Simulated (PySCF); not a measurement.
**Run report: GaF, polarizability calculation**

The run: polarizability calculation of GaF, SMILES [F][Ga]. Method and program: CAM-B3LYP/ANO-RCC-MB, RKS, sfX2C (PySCF 2.14.0).

The run did not end well. The geometry comes from this level: PBE0-D4/def2-TZVP.

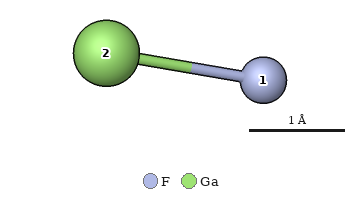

The structure (ball-and-stick view, seen at a tilt; atoms are numbered from 1 in the order of the input). Sticks mark near contacts. Bond lengths as drawn: F–Ga 1.79 Å.

**The input (input.py)**
```python
import numpy
from pyscf import gto, dft
from pyscf.prop.polarizability import rks

molecule = gto.M(
    atom='''
F      0.000000     0.000000     0.011905
Ga     0.000000     0.000000     3.387995
''',
    verbose=3,
    unit='bohr',
    basis='ano-rcc-mb',
    max_memory=1860,
)

mf = dft.RKS(molecule)
mf.xc = 'cam-b3lyp'
mf = mf.sfx2c1e()
mf.conv_tol = 1e-10
mf.grids.level = 4
mf.kernel()
if not mf.converged:
    mf = mf.newton().run(mf.mo_coeff, mf.mo_occ)

energy = mf.e_tot
print(f'total energy: {energy:.8f} hartree')
pol = rks.Polarizability(mf)
alpha = pol.polarizability()
print('isotropic polarizability %.4f bohr^3' % (numpy.trace(alpha) / 3))
alpha_w = pol.polarizability_with_freq(freq=0.0774)
```

Run on 1 thread of Arm Neoverse V2, 24 GiB of memory available, shared host.

Launch command:
```bash
OMP_NUM_THREADS=1 python input.py
```

**Log**
```
converged SCF energy = -2043.96230994085
total energy: -2043.96230994 hartree
isotropic polarizability 21.6262 bohr^3
```

**Outcome**

| quantity | value |
| --- | --- |
| outcome | stopped at the time limit |
| basis functions | 23 |
| wall time | 2.5 min |
| peak memory | 0.2 GiB |

**Diagnosis**

The run was cut off by its time limit, so the output is incomplete.
